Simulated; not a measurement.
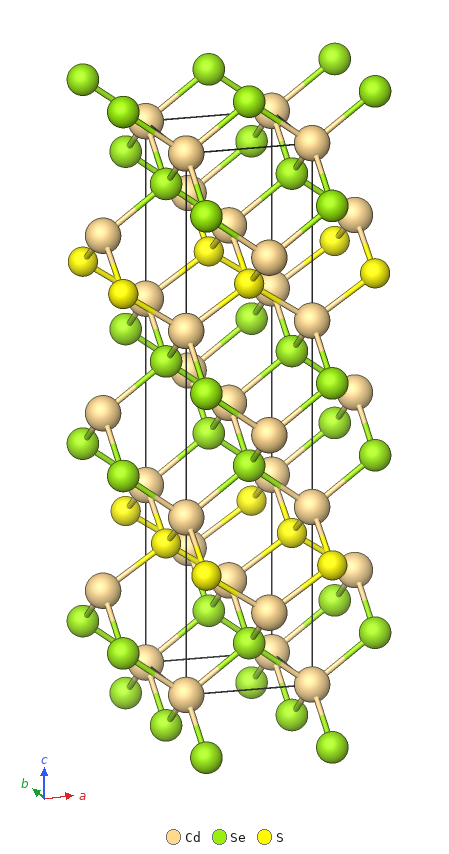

Ball-and-stick representation of a periodic structure, projected slightly off an axis. The lines enclose the conventional unit cell; boundary atoms appear with their images. Bonds that leave the box are completed with the atoms at their other ends.

Cd3Se2S, space group I-4m2 (No. 119), a = 4.319 Å, b = 4.319 Å, c = 18.300 Å, α = 90.00°, β = 90.00°, γ = 90.00°. The initial geometry was a structure type filled with these elements by a generator (whether the compound takes this form wasn't checked). Earlier steps of the study, as a rule a relaxation of our own, may have changed the cell and positions, so they can lie some per cent off the listed ones. An electronic-structure calculation with the program was run on it.

This one geometry was computed with an electronic-structure code (DFT, plane waves, PAW) at three levels of theory: r2SCAN, PBE and LDA.

Question: Which level gives the highest pressure at this volume, and what does that say about its equilibrium volume?

Answer: Highest: PBE (0.0 GPa), which points to the largest equilibrium volume. Lowest, with the smallest volume: LDA (-4.5 GPa). Levels within 0.5 GPa of each other can't be told apart.

Question: How does the band gap change with the level of theory?

Answer: LDA: a gap of 0.36 eV, direct; PBE: a gap of 0.63 eV, direct; r2SCAN: a gap of 1.09 eV, direct.

Question: Collect the results in a table.

Answer:
| level | cutoff (eV) | k-mesh of the run's cell | gap (eV) | pressure (GPa) |
| --- | --- | --- | --- | --- |
| r2SCAN | 500 | 10×10×10 | 1.09 | -1.5 |
| PBE | 420 | 10×10×10 | 0.63 | 0.0 |
| LDA | 420 | 10×10×10 | 0.36 | -4.5 |

Gaps are taken on the k-mesh, the band path or extra points of each run.

Wall-clock times with 6 atoms in the input: LDA single point, 13 min; PBE single point, 14 min; r2SCAN single point, 19 min. They ran on one thread of Intel Xeon at 2.5 GHz (Skylake/Cascade Lake). Launch command: `dft run input.yaml --threads 1 --pin off --max-ram 2560MiB --backend cpu --events-out ev --progress --plain --runs-dir out`. Each time covers all that its run computed. The hosts were shared with other jobs. The program was a development build.
